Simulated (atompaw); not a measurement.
**Be: a PAW (atompaw) potential and its near relatives**

Aim: generate and test one potential in full, then change a few of its settings and see what happens to hardness, ghosts and scattering.

Program: atompaw 4.2.0.5. Reference atom: LDA (PW92), scalar-relativistic, spherical and spin-unpolarised. All values are calculated.

2 further runs of the same task are left out: 2 set aside as unsound or not needed.

## Step 1: Settings

The settings as typed:

* element: beryllium (Be, Z = 4)
* type: PAW
* frozen core: [He]
* valence charge: 2
* reference configuration: 2s1.5 2p0.5
* partial waves: 2s (bound): rc 2.15 bohr; 2s channel at 0.7 Ry: rc 2.34 bohr; 2p (bound): rc 3.00 bohr; 2p channel at 0.75 Ry: rc 3.00 bohr
* local potential: bessel scheme, radius 2.20 bohr
* core correction: smooth core density matched at 1.70 bohr
* augmentation charge: sinc compensation charge, radius 2.95 bohr; PAW radius 3.00 bohr; waves and projectors: custom polynom2 7 10 vanderbiltortho

The nodes and maxima of the atom's own shells, from an earlier all-electron run, set the scale for the radii.

All-electron outer shells of the reference configuration (LDA (PW92), scalar-relativistic, ld1.x):

| shell | level (eV) | outermost node (bohr) | outermost maximum (bohr) |
| --- | --- | --- | --- |
| 1s | -105.63 | – | 0.27 |
| 2s | -5.89 | 0.60 | 2.04 |
| 2p | -2.37 | – | 2.26 |

## Step 2: Generation of the first potential

Input file Be.input:

```
Be 4
LDA-PW scalarrelativistic loggrid 1500 logderivrange -2 5 176
2 2 0 0 0 0
2 0 1.5
2 1 0.5
0 0 0
c
v
v
1
3.00 2.95 2.20 1.70
y
0.7
n
y
0.75
n
custom polynom2 7 10 vanderbiltortho sinc
bessel
2.15
2.34
3.00
3.00
PWSCFOUT
UPFDX 0.0125d0 UPFXMIN -7.d0 UPFZMESH 4.d0
END
```

Launch:

```console
$ atompaw < Be.input > Be.log
```

What the program wrote to the file Be (summary file):

```text
 Completed calculations for Be (AE)

 Exchange-correlation type: LDA, Perdew-Wang correlation

 Radial integration grid is logarithmic 
 r0 =   1.7861479E-03 h =   7.1445917E-03   n =      1500 rmax =   8.0000000E+01

 Scalar relativistic calculation

 AEatom converged in  20 iterations
   nz     =   4.00
   delta  =       5.147029233283E-17

 All Electron Orbital energies:         
  n  l      occupancy      energy
  1  0      2.0000000E+00 -7.7636257E+00
  2  0      1.5000000E+00 -4.3265713E-01
  2  1      5.0000000E-01 -1.7407789E-01

 Total energy
   Total                    :      -28.76965412674326

 ---
 Completed calculations for Be (SC)

 Exchange-correlation type: LDA, Perdew-Wang correlation

 Radial integration grid is logarithmic 
 r0 =   1.7861479E-03 h =   7.1445917E-03   n =      1500 rmax =   8.0000000E+01

 Scalar relativistic calculation

 SCatom converged in   1 iterations
   nz     =   4.00
   delta  =       9.865194334067E-18

 Valence Electron Orbital energies:         
  n  l      occupancy      energy
   2  0      1.5000000E+00 -4.3265713E-01
   2  1      5.0000000E-01 -1.7407789E-01

 Total energy
   Total                    :      -28.76965412681711
   Valence                  :       -6.01198736336148

 PAW parameters: 
       lmax =            1
         rc =    3.0104459872666647     
        irc =         1041
   rc_shape =    2.9677097103306838     
    rc_vloc =    2.2136824429326598     
    rc_core =    1.6990398975515260     
   Vloc: truncated form - Vps(r)=A.sin(qr)/r for r<rc
   Projector type: improved polynomial pseudization + Vanderbilt ortho.
   Sinc^2 compensation charge shape zeroed at   2.9677E+00

 Number of basis functions     4
 No.   n  nodes  l      Energy         Cp coeff         Occ
  1    2    1    0   -0.4326571E+00  0.2537455E+03  0.1500000E+01
  2  999    2    0    0.7000000E+00  0.1383083E+02  0.0000000E+00
  3    2    0    1   -0.1740779E+00 -0.5807123E+01  0.5000000E+00
  4  999    1    1    0.7500000E+00 -0.1169764E+01  0.0000000E+00

 Eigenvalues of overlap operator (in the basis of projectors):
    1        2.01802702E-01
    2        2.36561001E+00
    3        4.39426531E+01
    4        1.87956478E+02

 Orbital leakage outside PAW augmentation regions
   orb  is_core?  %out_of_sphere
   1 0    T           0.00
   2 0    F          30.62
   2 1    F          45.65

 Summary of PAW energies
   Total valence energy     :     -6.01198981639438
   Smooth energy            :      0.33091979923656
   One center               :     -6.34290961563095
   Smooth kinetic           :      0.65541765321379
   Vloc energy              :      0.01296463301252
   Smooth exch-corr         :     -0.71612055005204
   One-center xc            :     -4.27223020967978
```

It took 0.4 s on 1 thread, shared host.

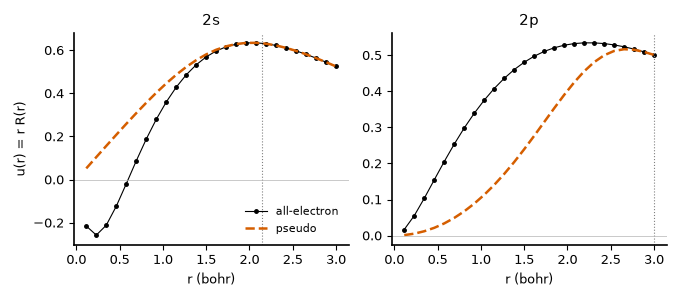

All-electron and pseudo partial waves (2s, 2p), with the matching radii dotted. The curves join 26 sampled radii.

## Step 3: Logarithmic derivatives

Taken from the files of the generation run. The phase is arctan(r·u′/u) with u = r·R, unwrapped, with energies in Ry. A pole is an energy at which the radial function vanishes at the test radius. The pseudo phase is shifted by a multiple of π to meet the all-electron one at the reference energy. Levels narrower than the energy grid can be missing from the poles. The last column is the largest difference on the grid between −1 and +1 Ry.

```tsv
channel	radius (bohr)	reference (Ry)	poles AE	poles PS	window around the reference with phases within 0.05 rad (Ry)	largest difference near zero (rad)
s	3.01	-0.43	0.18, 4.57	0.18, 4.42	the whole range	0.000
p	3.01	-0.17	0.43, 3.98	0.43	below 1.6	0.002
```

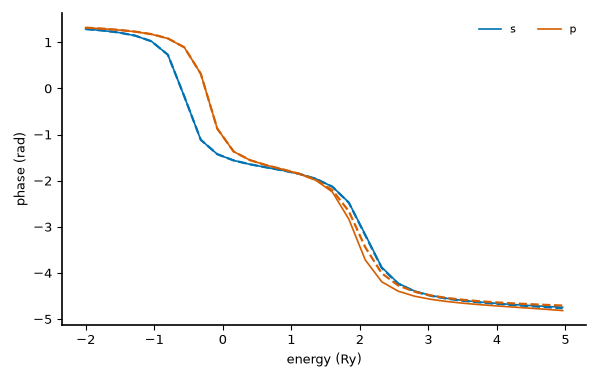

Phases by channel: all-electron solid, pseudo dashed.

## Step 4: Plane-wave convergence, by spherical Bessel functions

This step uses the generator's waves and projectors in a separate script. Basis: spherical Bessel functions vanishing at 20 bohr, q² up to the cutoff; potential fixed at the reference.

All-electron valence levels (Ry): 2s -0.4327, 2p -0.1741. The lowest levels of each channel (Ry) by cutoff; the last column sums, over occupied levels, occupation times the distance from the level at 400 Ry. A positive value at high cutoff is not a bound level.

```tsv
cutoff (Ry)	s #1	p #1	d #1	f #1	Σ f·Δε (mRy)
6	-0.4315	-0.1673	0.0566	0.1068	5.0
8	-0.4324	-0.1716	0.0566	0.1068	1.6
10	-0.4326	-0.1728	0.0566	0.1068	0.8
12	-0.4326	-0.1728	0.0566	0.1068	0.6
15	-0.4326	-0.1735	0.0566	0.1068	0.3
400	-0.4327	-0.1741	0.0566	0.1068	0.0
```

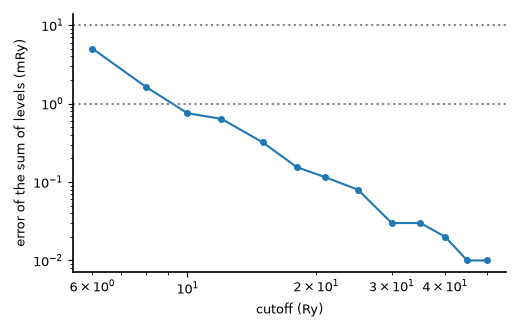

Occupation-weighted error of the valence levels against the cutoff; the dotted lines mark 10 and 1 mRy.

The sum stays within 10 mRy from 6 Ry or less and within 1 mRy from 10 Ry. The sum leaves out empty levels, which can need more. Ghost test: no level below the all-electron spectrum of its channel (s, p, d, f tested).

## Step 5: Variant: waves 2s channel at 0.7 Ry: rc 2.04 bohr

Be.input, as its differences from that of step 2:

```diff
@@ -20,3 +20,3 @@
 2.15
-2.34
+2.04
 3.00
```

Launch:

```console
$ atompaw < Be.input > Be.log
```

The output, the file Be (summary file):

```text
 Completed calculations for Be (AE)

 Exchange-correlation type: LDA, Perdew-Wang correlation

 Radial integration grid is logarithmic 
 r0 =   1.7861479E-03 h =   7.1445917E-03   n =      1500 rmax =   8.0000000E+01

 Scalar relativistic calculation

 AEatom converged in  20 iterations
   nz     =   4.00
   delta  =       5.147029233283E-17

[... all-electron levels as in step 2 ...]

 Total energy
   Total                    :      -28.76965412674326

 ---
 Completed calculations for Be (SC)

 Exchange-correlation type: LDA, Perdew-Wang correlation

 Radial integration grid is logarithmic 
 r0 =   1.7861479E-03 h =   7.1445917E-03   n =      1500 rmax =   8.0000000E+01

 Scalar relativistic calculation

 SCatom converged in   1 iterations
   nz     =   4.00
   delta  =       9.865194334067E-18

 Valence Electron Orbital energies:         
  n  l      occupancy      energy
   2  0      1.5000000E+00 -4.3265713E-01
   2  1      5.0000000E-01 -1.7407789E-01

 Total energy
   Total                    :      -28.76965412681711
   Valence                  :       -6.01198736336148

 PAW parameters: 
       lmax =            1
         rc =    3.0104459872666647     
        irc =         1041
   rc_shape =    2.9677097103306838     
    rc_vloc =    2.2136824429326598     
    rc_core =    1.6990398975515260     
   Vloc: truncated form - Vps(r)=A.sin(qr)/r for r<rc
   Projector type: improved polynomial pseudization + Vanderbilt ortho.
   Sinc^2 compensation charge shape zeroed at   2.9677E+00

 Number of basis functions     4
 No.   n  nodes  l      Energy         Cp coeff         Occ
  1    2    1    0   -0.4326571E+00  0.3260714E+03  0.1500000E+01
  2  999    2    0    0.7000000E+00  0.1801255E+02  0.0000000E+00
  3    2    0    1   -0.1740779E+00 -0.5807123E+01  0.5000000E+00
  4  999    1    1    0.7500000E+00 -0.1169764E+01  0.0000000E+00

 Eigenvalues of overlap operator (in the basis of projectors):
    1        2.14878351E-01
    2        2.36561001E+00
    3        1.87956478E+02
    4        2.00908255E+02

 Orbital leakage outside PAW augmentation regions
   orb  is_core?  %out_of_sphere
   1 0    T           0.00
   2 0    F          30.62
   2 1    F          45.65

 Summary of PAW energies
   Total valence energy     :     -6.01198981639438
   Smooth energy            :      0.33091979923656
   One center               :     -6.34290961563095
   Smooth kinetic           :      0.65541765321379
   Vloc energy              :      0.01296463301252
   Smooth exch-corr         :     -0.71612055005204
   One-center xc            :     -4.27223020967978
```

Run time: 0.41 s. Hardware: 1 thread, shared host.

Compared with the first run, the loose cutoff stays at 6 Ry or less and there is no bound ghost.

## Step 6: All runs side by side

Cutoffs, loose and tight: the cutoffs (Ry, on a coarse ladder) from which the occupation-weighted sum of valence levels, in a spherical-Bessel basis at the reference potential, stays within 10 and 1 mRy of its value at 400 Ry; empty and scattering waves don't count. The number of plane waves in a given cell goes as the cutoff to the power 3/2; it is given for the loose cutoff, relative to the first potential. The phase difference is the largest within 1 Ry of zero, over the channels with partial waves.

| change | outcome | cutoff, loose | cutoff, tight | plane waves, relative | bound ghosts | phase difference near zero (rad) | lowest overlap eigenvalue (Bessel basis) |
| --- | --- | --- | --- | --- | --- | --- | --- |
| first potential | generated | 6 Ry or less | 10 Ry | 1.00 | none | 0.002 | 0.693 |
| waves 2s channel at 0.7 Ry: rc 2.04 bohr | generated | 6 Ry or less | 10 Ry | 1.00 | none | 0.002 | 0.631 |

In words: 

The first potential by itself. It counts as soft on the atom at that tolerance, with 6 Ry or less needed at the looser tolerance. The slowest occupied level is 2p: taken alone it needs 15 Ry to come within 1 mRy, against 8 Ry for 2s. No bound ghost shows below the valence levels. Near zero energy the phases of the channels with partial waves agree within 0.002 rad.
